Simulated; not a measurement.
# NdGa$_{2}$: single-point calculation

The run: single-point calculation of NdGa$_{2}$ (P6/mmm, 3 atoms in the cell). Method and program: DFT, PBEsol, plane waves, PAW, Ueff = 6 eV on Nd f.

The structure was built on a prototype by a generator; it need not be a known phase.

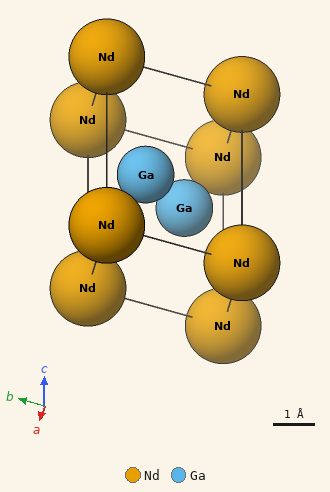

Fig. 1: The structure as given in the input (spheres-only view of the cell of the calculation, seen at an oblique angle). An atom can appear more than once, as a periodic image.

### The input
```yaml
crystal:
  lattice:
    - [4.17129785206, 2.886761264738e-11, 0.0]
    - [-2.085648926055, 3.612449906621, 0.0]
    - [0.0, 0.0, 4.5165230686]
  atoms:
    - { symbol: Nd, position: [0.0, 0.0, 0.0], spin: 3.0 }
    - { symbol: Ga, position: [0.3333333333333, 0.6666666666667, 0.5] }
    - { symbol: Ga, position: [0.6666666666667, 0.3333333333333, 0.5] }
basis:
  ecutwfc: 420
  ecutrho_ratio: 4
kpoints:
  mp_grid: { grid: [12, 12, 9] }
hamiltonian:
  xc: pbesol
  hubbard: { sites: [{ species: Nd, l: f, u_eff: 6.0 }] }
  pseudopotentials: { kind: paw, source: jth }
scf:
  occupations: { method: gaussian, width: 0.05 }
output:
  forces: true
  stress: true
magnetization:
  spin_polarized: true
```

Machine: 4 threads of Arm Neoverse V2, 112 GiB of memory available, shared host.

Command:
```bash
dft run input.yaml --threads 4 --pin off --max-ram 9216MiB --backend cpu --events-out ev --progress --plain --runs-dir out
```

### Output
```
Error: inconsistent input (hamiltonian.pseudopotentials.source, hamiltonian.xc, hamiltonian.pseudopotentials.xc_functional): this build's library has no table of `source: jth` for `kind: paw` and the PBEsol files: it has one for `kind: paw` and the PBE files, or for `kind: paw` and the LDA files. Leave `source` out
```

### Outcome

| quantity | value |
| --- | --- |
| outcome | refused by the program |
| space group (tolerance 0.01 Å) | P6/mmm (191) |

Settings chosen away from the usual ones: kpoints.mp_grid.grid = [12, 12, 9], hamiltonian.pseudopotentials = {"kind": "paw", "source": "jth"}. The program refused the input: “inconsistent input (hamiltonian.pseudopotentials.source, hamiltonian.xc, hamiltonian.pseudopotentials.xc_functional): this build's library has no table of `source: jth` for `kind: paw` and the PBEsol files: it has one for `kind: paw` and the PBE files, or for `kind: paw` and the LDA files. Leave `source` out”

The run behind this (3 atoms in its input) lasted 0.02 s of wall time on 4 threads of Arm Neoverse V2. The machine was shared with other jobs. The program was a development build.
